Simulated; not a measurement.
# SnSe₂: crystal structure

SnSe₂ in the tetragonal space group P4₂/mnm, a = 6.484 Å and c = 3.970 Å. Cell and atoms were relaxed with r²SCAN.

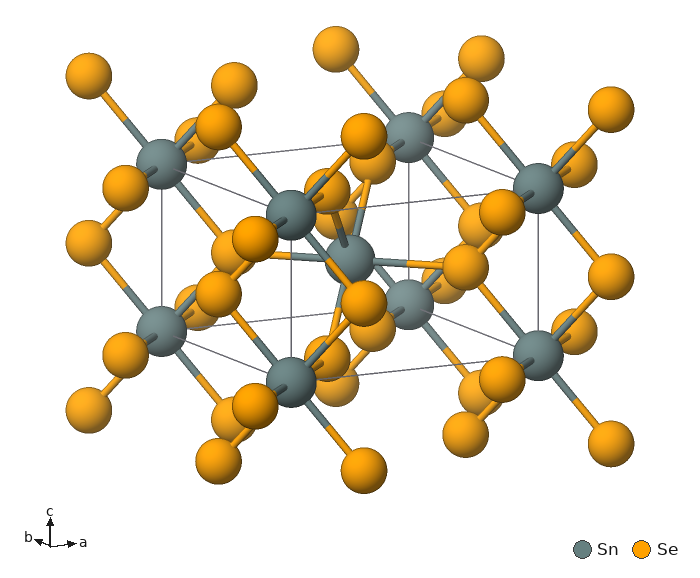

The frame is the conventional cell. Atoms beyond the cell are drawn where they complete the neighbours of those inside.

Around each Sn lie six Se, at the corners of an octahedron, four at 2.66 Å and two at 2.81 Å. The SnSe₆ octahedra share edges and corners with one another. Each Se is bound to three Sn. The bonds link all atoms into one three-dimensional net.

With 2 formula units in a cell of 166.9 Å³ the density is 5.50 g/cm³. The structure was constructed for the calculation and doesn't come from an experiment.

Cost of the run (cell relaxation, r2SCAN, SnSe2, 6 atoms, k-mesh 6×6×12, cutoff 500 eV): 40 s of wall time on 8 threads of Arm Neoverse V2, shared host.
